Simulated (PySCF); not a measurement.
**C$_{4}$H$_{7}$FO (SMILES CC(=O)CCF): density, localisation and related maps**

```yaml
atoms:
  - { symbol: C, position_ang: [1.9731, -0.1784, 0.0265] }
  - { symbol: C, position_ang: [0.6182, -0.0868, 0.6802] }
  - { symbol: O, position_ang: [0.4686, -0.2188, 1.8723] }
  - { symbol: C, position_ang: [-0.5596, 0.1679, -0.2328] }
  - { symbol: C, position_ang: [-1.8850, 0.1173, 0.4900] }
  - { symbol: F, position_ang: [-2.9024, 0.3700, -0.3977] }
  - { symbol: H, position_ang: [2.1364, 0.6549, -0.6738] }
  - { symbol: H, position_ang: [2.7552, -0.1896, 0.7956] }
  - { symbol: H, position_ang: [2.0324, -1.1091, -0.5614] }
  - { symbol: H, position_ang: [-0.5446, -0.5612, -1.0616] }
  - { symbol: H, position_ang: [-0.4275, 1.1557, -0.7092] }
  - { symbol: H, position_ang: [-2.0432, -0.8737, 0.9459] }
  - { symbol: H, position_ang: [-1.9150, 0.8653, 1.2981] }
```

Geometry: PBE0-D3(BJ)/def2-SVP.

Level of theory: PBE0/pcSseg-1, SCF density, gas phase, non-relativistic (PySCF 2.14.0).

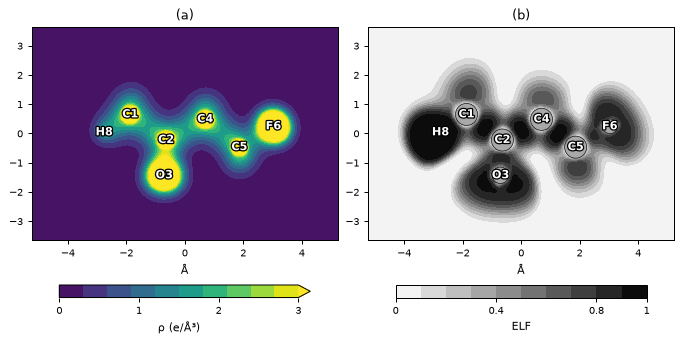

Figure 1. (a) electron density; (b) ELF on the plane of atoms O3, C2 and C4. Grey discs cover the atomic cores in the ELF map.

**Read the bonding off the picture.**

The plane passes through C, O, F and H nuclei.
C–O (1.21 Å): ρ at the midpoint is about 3.3 e/Å³; the ELF peaks at about 0.85 between the atoms; a multiple bond.
C–F (1.37 Å): ρ at the midpoint is about 2.1 e/Å³, with its minimum of 1.7 e/Å³ about 0.5 Å from C; the ELF peaks at about 0.85 between the atoms (a polar covalent bond).
C–C (1.51 Å): ρ at the midpoint is about 1.7 e/Å³; the ELF peaks at about 0.95 between the atoms, as expected for localised, covalent bonding.
C–H (1.10 Å): ρ at the midpoint is about 2 e/Å³; the ELF climbs to about 1 towards the hydrogen, as it does in any bond to H; an ordinary covalent bond to hydrogen.
The ELF also peaks beside O3 and F6, away from the bonds: lone-pair regions.

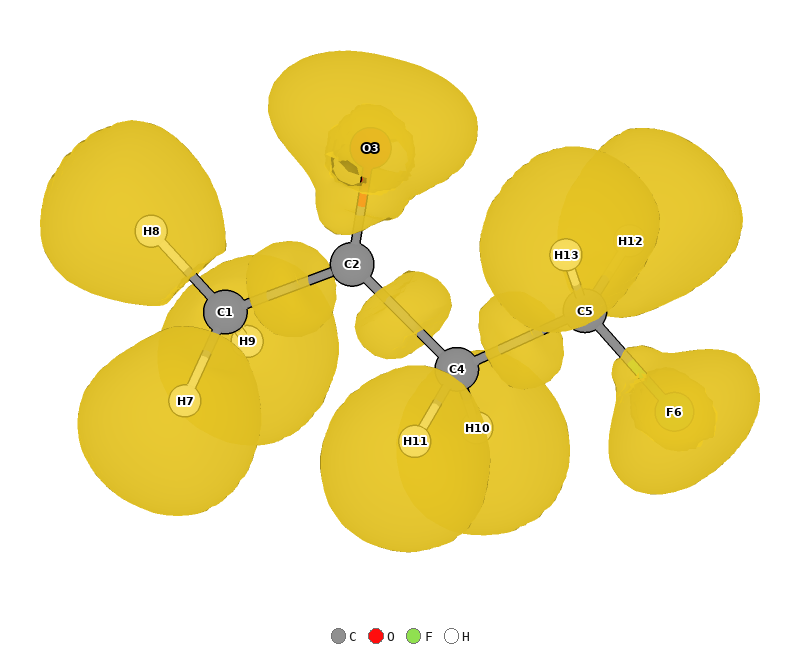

Figure 2. Isosurface of the ELF at 0.75 (yellow), seen at a tilt. Only the valence region is drawn (cores and ρ < 0.01 e/Å³ removed).

**Identify the bonds, lone pairs and shells in this picture.**

The ELF exceeds this value in three regions between bonded C–C atoms (shared pairs), seven regions around hydrogen nuclei, one region on F in which the atom's valence shell and bonds are merged and one region on O in which the atom's valence shell and bonds are merged.

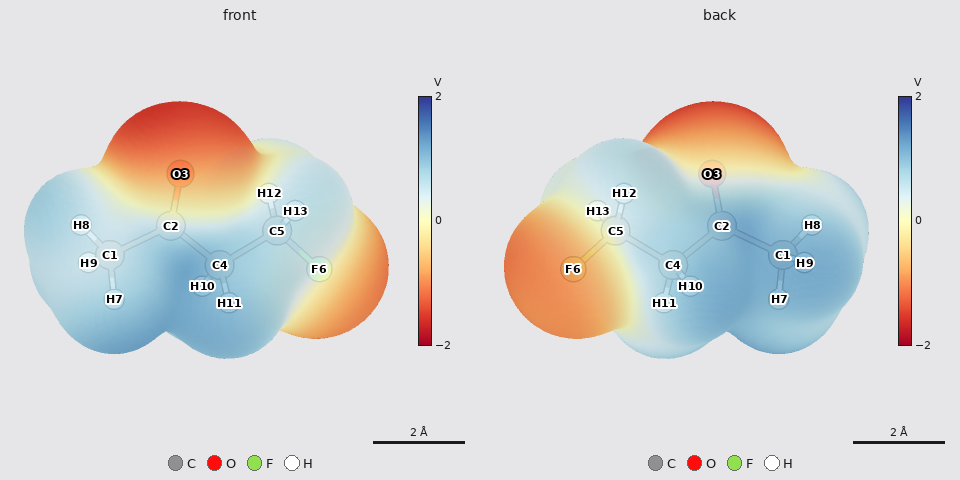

Figure 3. The electrostatic potential painted on the density surface at 0.002 e/bohr³, seen from the front and from behind; the colour scale runs from red (negative) to blue (positive).

**Which sites attract a positive test charge, and which a negative one?**

A positive charge is drawn to the negative regions and a negative charge to the positive ones. The most negative region (about −1.6 V) lies over O3, the most positive (about +1.2 V) over C2, H7, H9 and H10. O3 is a likely acceptor of a hydrogen bond.

Run time: the PBE0/pcSseg-1 NMR shielding run behind this (13 atoms in its input) took 13 s of wall time on one thread of Arm Neoverse V2, with a peak memory of 0.72 GiB. The host was shared with other jobs, which can slow a run.
